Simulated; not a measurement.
**Run report: SeO2, single-point calculation**

System: SeO2 (6 atoms in the cell).
Method: DFT, PBE, plane waves, PAW, no spin polarisation.

The structure was made by a generator, so it may or may not be a known phase. Some settings of this run were made unusual or wrong on purpose.

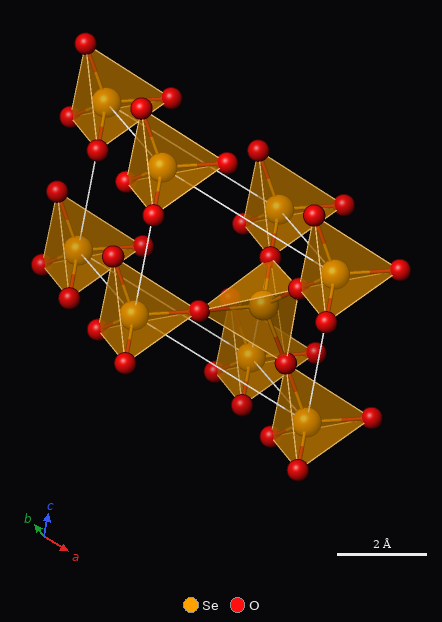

*The structure as given in the input (polyhedral view of the cell of the calculation, seen slightly off an axis; polyhedra are completed across the faces of the cell). An atom can appear more than once, as a periodic image.*

**Input**
```yaml
crystal:
  lattice:
    - [-2.46065542, 2.46065542, 3.53053728]
    - [2.46065542, -2.46065542, 3.53053728]
    - [2.46065542, 2.46065542, -3.53053728]
  atoms:
    - { symbol: Se, position: [0.0, 0.0, 0.0] }
    - { symbol: Se, position: [0.75, 0.25, 0.5] }
    - { symbol: O, position: [0.375, 0.1207518671, 0.2457518671] }
    - { symbol: O, position: [0.8792481329, 0.125, 0.2542481329] }
    - { symbol: O, position: [0.875, 0.1292481329, 0.7542481329] }
    - { symbol: O, position: [0.8707518671, 0.625, 0.7457518671] }
basis:
  ecutwfc: 420
kpoints:
  mp_grid: { grid: [10, 10, 10] }
hamiltonian:
  xc: pbe
scf:
  occupations: { method: gaussian, width: 0.1 }
  max_iter: 50
output:
  forces: true
  eigenvalues: true
  stress: true
```

Machine: 1 thread of Intel Xeon (Sapphire Rapids), 16 GiB of memory available, shared host.

Launched with:
```bash
dft run input.yaml --threads 1 --pin off --max-ram 2560MiB --backend cpu --events-out ev --progress --plain --runs-dir out
```

**Output**
```
Engine: dft, x86_64-unknown-linux-gnu
Pseudopotentials: kind: paw
Pseudopotential: Se, paw, valence charge 16, recommended cutoff 420 eV (normal), Se.paw
Pseudopotential: O, paw, valence charge 6, recommended cutoff 420 eV (normal), O.paw
Functional definition: PBE
  parameter kappa = 0.804
  parameter beta = 0.06672455060314922
  exchange = pbe_x(kappa = kappa, mu = beta*pi^2/3)
  correlation = pbe_c(beta = beta)
Crystal: 6 atoms, lattice volume = 85.507 Å³
Basis set: ecut = 420 eV, 1679 PW (Γ), exchange–correlation on 72×72×72 points (8 copies of the dense FFT grid, shifted against one another)
Bands: 34, of which v1, the nominal top of the filled ones, is band 28 counted from 1 (27 counted from 0)
Symmetry: 8 space group operations
Space group: I-42d (ITA 122), of the structure as read, at distance tolerance 4.4e-5 Å
k-points: 102 of 1000 (time reversal used)
Non-local potential: Se, projectors of the file, l = 0: 2, l = 1: 2, l = 2: 3, l = 3: 1
Non-local potential: O, projectors of the file, l = 0: 2, l = 1: 2, l = 2: 1
PAW form: soft (Blöchl's): semilocal exchange-correlation on the pseudo side does not see the compensation charge
PAW one-centre angular grid: Se, 590 points (default); XC on 64 Gauss nodes
PAW one-centre angular grid: O, 110 points (default); XC on 64 Gauss nodes
Initial density: superposition of atomic densities (neutral atoms: chi_scale 0, normalization atom), corrected by the library's trained network
Initial wavefunctions: pseudopotential atomic-orbital guess
Functional: x = pbe(κ = 0.804, μ = 0.2195149727645171), c = pbe(β = 0.06672455060314922)
SCF iter   1: F=—  HF=-13176.282722 eV  |F-HF|=—  |Δ(HF+E_count)|=         —  Δρ=4.95e-2  dr2=2.27e0  ethr=1.77e-3  ⟨swp⟩=6.7  Hψ=16307  notcnv=0
preconditioner: auto → LDOS  [metal: Δε(μ)=0.051 eV  Ē_g=15.671 eV  σ=0.100 eV  W_gap=0.28  n_scr=22 (ndim 8)  ℏωp=22.8 eV  f_vac=0.352  D(μ)=1.89/eV (n_scr^D=14)  β→1.0]
SCF iter   2: F=—  HF=-13175.668590 eV  |F-HF|=—  |Δ(HF+E_count)|=   6.14e-1  Δρ=1.87e-2  dr2=1.68e-1  ethr=1.77e-3  ⟨swp⟩=3.1  Hψ=7055  notcnv=0  defer=116
SCF iter   3: F=—  HF=-13175.636408 eV  |F-HF|=—  |Δ(HF+E_count)|=   3.22e-2  Δρ=3.32e-3  dr2=2.45e-2  ethr=3.01e-4  ⟨swp⟩=2.4  Hψ=6009  notcnv=0  defer=115
SCF iter   4: F=—  HF=-13175.634775 eV  |F-HF|=—  |Δ(HF+E_count)|=   1.63e-3  Δρ=1.06e-3  dr2=7.05e-4  ethr=4.38e-5  ⟨swp⟩=2.0  Hψ=6711  notcnv=0  defer=117
SCF iter   5: F=—  HF=-13175.633562 eV  |F-HF|=—  |Δ(HF+E_count)|=   1.21e-3  Δρ=3.43e-4  dr2=9.70e-5  ethr=1.26e-6  ⟨swp⟩=2.0  Hψ=6248  notcnv=0  defer=117
SCF iter   6: F=—  HF=-13175.633593 eV  |F-HF|=—  |Δ(HF+E_count)|=   3.01e-5  Δρ=9.04e-5  dr2=6.98e-6  ethr=1.73e-7  ⟨swp⟩=2.0  Hψ=4917  notcnv=0  defer=116
SCF iter   7: F=-13175.633596 eV  HF=-13175.633596 eV  |F-HF|=5.48e-8  |Δ(HF+E_count)|=   3.75e-6  Δρ=1.02e-5  dr2=8.32e-8  ethr=1.79e-10  ⟨swp⟩=9.1  Hψ=18571  notcnv=0
SCF 1 converged in 7 iterations: F = -13175.633596 eV  dr2 = 8.32e-8
  greatest PAW one-centre occupation: 1.000 electrons in one spin orbital (limit 2), on the Se atom at site 0 (counted from 0), in its partial waves of l = 2
SCF converged after 7 iterations
Free energy (F): -13175.633596 eV
Harris-Foulkes:  -13175.633596 eV  (|F-HF|=5.48e-8)
Internal energy: -13175.616968 eV  (E = F + TS)
E sigma→0 (E₀):  -13175.625282 eV
Entropy (-TS):   -0.016628 eV (-2.771 meV/atom)
Fermi energy:    11.195154 eV
--- Per-component energies (eV) ---
  E_band       = -1022.137986
  E_kinetic    = 1016.058052
  E_local      = -9527.071165  (includes V_loc(G=0)·N_el)
  E_nonlocal   = -968.291531
  E_hartree    = 4392.051045
  E_xc         = -518.332968
  E_vxc        = -592.782930  (∫ρ·V_xc dr)
  E_paw        = -4475.248964  (= ΣΔE_a)
  E_vpaw       = 265.828134  (= ΣTr[D̂ρ^β])
  E_aug_tail   = 0.008177  (compensation charges beyond the density's cutoff)
  E_ewald      = -3094.789614
  E_smearing   = -0.016628  (= −TS)
  E_closure    = -0.000000  (closes the sum)
  Σ components = -13175.633596   (vs F -13175.633596, Δ=0.00e0)
--- Forces (eV/Å), atoms counted from 1 ---
  atom   1  Se     0.00000000     0.00000000     0.00000000
  atom   2  Se     0.00000000    -0.00000000     0.00000000
  atom   3  O     -0.46352015    -0.00000000     0.00000000
  atom   4  O      0.00000000     0.46352015    -0.00000000
  atom   5  O      0.46352015     0.00000000    -0.00000000
  atom   6  O      0.00000000    -0.46352015     0.00000000
  max |Σ_I F_I| component: 1.67e-16 eV/Å
--- Stress (GPa, compression-positive) ---
      143.543675      -0.000000      -0.000000
        0.000000     143.543675       0.000000
       -0.000000       0.000000     148.680006
  P = ⅓ Tr σ = 145.2558 GPa (1452.558 kbar)
--- Band table (eV; the first three rows and the last of 102) ---
  k-point 0: bands = ["-43.5133", "-43.5133", "-43.5019", "-43.5019", "-43.4957", "-43.4849", "-43.3784", "-43.3640", "-43.3596", "-43.3455", "-20.6160", "-16.0867", "-16.0112", "-16.0112", "-14.1761", "-6.4046", "-6.3182", "-6.3182", "-0.1706", "-0.0887", "0.5202", "0.5413", "0.5413", "2.5666", "2.6026", "2.6026", "6.4339", "9.3145", "10.1478", "10.1478", "10.2823", "15.8531", "15.8896", "15.8896"]
  k-point 1: bands = ["-43.5132", "-43.5130", "-43.5031", "-43.5022", "-43.4945", "-43.4849", "-43.3780", "-43.3644", "-43.3592", "-43.3458", "-20.5584", "-16.4265", "-16.0912", "-16.0196", "-13.6918", "-6.4576", "-6.3455", "-6.2637", "-0.1695", "-0.0797", "0.3724", "0.4507", "0.4727", "2.4620", "2.4959", "2.5208", "6.7511", "9.4879", "10.2209", "10.4208", "10.5562", "15.0518", "15.8326", "15.8700"]
  k-point 2: bands = ["-43.5131", "-43.5122", "-43.5054", "-43.5030", "-43.4922", "-43.4849", "-43.3770", "-43.3654", "-43.3582", "-43.3468", "-20.3860", "-17.1716", "-16.1023", "-16.0419", "-12.7432", "-6.8719", "-6.1835", "-6.1138", "-0.2780", "0.0023", "0.0698", "0.2417", "0.2654", "2.2374", "2.2666", "2.2880", "7.5605", "9.9897", "10.4229", "11.1604", "11.2930", "14.3078", "15.7538", "15.8018"]
  k-point 101: bands = ["-43.5165", "-43.5165", "-43.4986", "-43.4986", "-43.4905", "-43.4905", "-43.3710", "-43.3710", "-43.3525", "-43.3525", "-19.2212", "-19.2212", "-16.0748", "-16.0748", "-9.5172", "-9.5172", "-5.6352", "-5.6352", "-0.6520", "-0.6520", "-0.5075", "-0.5075", "1.1023", "1.1023", "1.9768", "1.9768", "10.4936", "10.4936", "12.4726", "12.4726", "14.2306", "14.2306", "14.8910", "14.8910"]
```

**Outcome**

```csv
quantity,value
outcome,converged
space group (tolerance 0.01 Å),I-42d (122)
electrons treated,56
free energy,−13175.6336 eV
Fermi energy,11.195 eV
gap on the k-point mesh,none (metallic)
pressure,145.26 GPa
largest force (length of the vector),0.464 eV/Å
wall time,25 s
peak memory,0.52 GiB
```

This input holds a deliberate fault: a lattice far too small (`crystal.lattice`). The atoms are squeezed together and the pressure is enormous. The run converged all the same; its numbers are those of the faulty input and shouldn't be used.
